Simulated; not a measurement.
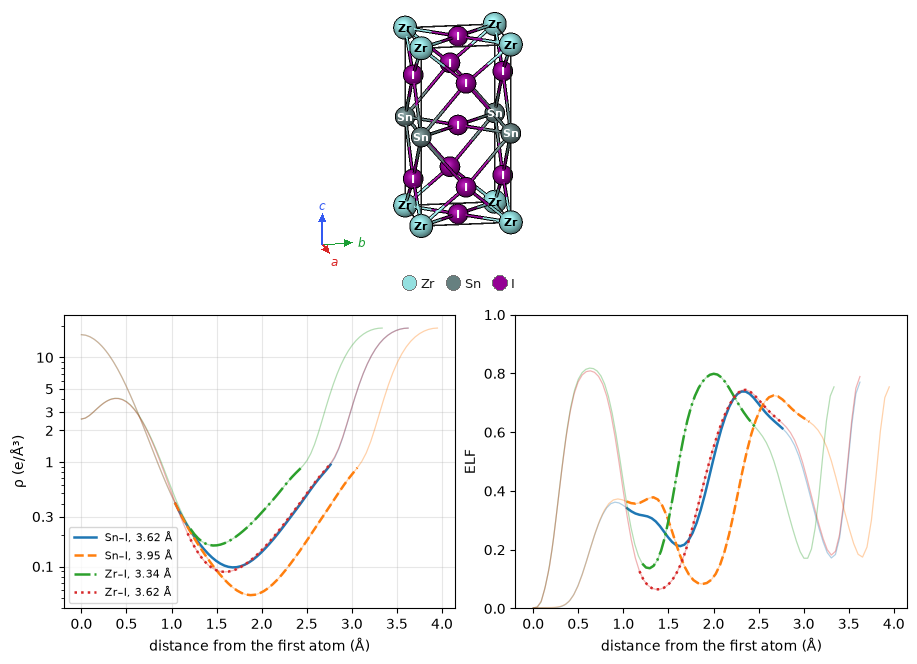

*ZrSnI6. Valence pseudo-density and ELF along straight lines between neighbouring atoms. Thin, pale parts lie inside the atomic spheres. The structure is drawn too.*

Space group P4/mmm; a cell that goes back to a database of computed crystals (as listed there, or changed since), not necessarily the ambient phase; started from the AlSiNi6-123 prototype, which need not be the ambient phase.

The calculation used an electronic-structure code, DFT, r2SCAN+rVV10, plane waves, PAW.

In a PAW calculation such maps are meaningful between the atoms, not at the nuclei.

Input file:

```
crystal:
  lattice:
    - [5.1257965114, 0.0, 0.0]
    - [0.0, 5.1257965114, 0.0]
    - [0.0, 0.0, 10.2848280834]
  atoms:
    - { symbol: Zr, position: [0.0, 0.0, 0.0] }
    - { symbol: Sn, position: [0.0, 0.0, 0.5] }
    - { symbol: I, position: [0.5, 0.5, 0.0] }
    - { symbol: I, position: [0.5, 0.5, 0.5] }
    - { symbol: I, position: [0.5, 0.0, 0.2077822059] }
    - { symbol: I, position: [0.5, 0.0, 0.7922177941] }
    - { symbol: I, position: [0.0, 0.5, 0.2077822059] }
    - { symbol: I, position: [0.0, 0.5, 0.7922177941] }
kpoints:
  mp_grid: { grid: [6, 6, 4] }
  band_path:
    path:
      - [0.0, 0.0, 0.0]
      - [0.0, 0.5, 0.0]
      - [0.5, 0.5, 0.0]
      - [0.0, 0.0, 0.5]
      - [0.0, 0.5, 0.5]
      - [0.5, 0.5, 0.5]
    npoints: 1
hamiltonian:
  xc: r2scan
  dispersion: rvv10
scf:
  occupations: { method: fermi_dirac, width: 0.03 }
  n_extra_bands: 6
output:
  forces: true
  stress: true
  eigenvalues: true
  write_density: true
  write_potential: true
  elf: true
  volumetric_format: npy
```

Run with:

```sh
dft run input.yaml --threads 4 --pin off --max-ram 4608MiB --backend cpu --events-out ev --progress --plain --runs-dir out
```

Below, planes, directions and counts refer to the conventional cell (a = 5.13 Å, b = 5.13 Å, c = 10.28 Å, α = 90.00°, β = 90.00°, γ = 90.00°).

### What can be read from the curves?

Sn–I (3.62 Å): ρ is about 0.1 e/Å³ halfway; the ELF peaks at about 0.75 in the valence shell of I, 1.3 Å from its nucleus, and drops to about 0.20 between the two atoms.
Sn–I (3.95 Å): ρ is about 0.06 e/Å³ halfway; the ELF peaks at about 0.75 in the valence shell of I, 1.3 Å from its nucleus, and drops to about 0.10 between the two atoms.
Zr–I (3.34 Å): ρ at the midpoint is about 0.18 e/Å³, with its minimum of 0.16 e/Å³ about 1.5 Å from Zr; the ELF peaks at about 0.80 in the valence shell of I, 1.3 Å from its nucleus, and drops to about 0.15 between the two atoms; no localised pair shows between them.
Zr–I (3.62 Å): the density is about 0.1 e/Å³ at the midpoint, with its minimum of 0.09 e/Å³ about 1.6 Å from Zr; the ELF peaks at about 0.75 in the valence shell of I, 1.3 Å from its nucleus, and drops to about 0.05 between the two atoms: no shared electron pair shows on this line.

Time and hardware: the r2SCAN+rVV10 single point behind this (8 atoms in its input) took 35 s of wall time on 4 threads of Arm Neoverse V1, with a peak memory of 1.8 GiB. The host was shared, and the program was a development build.
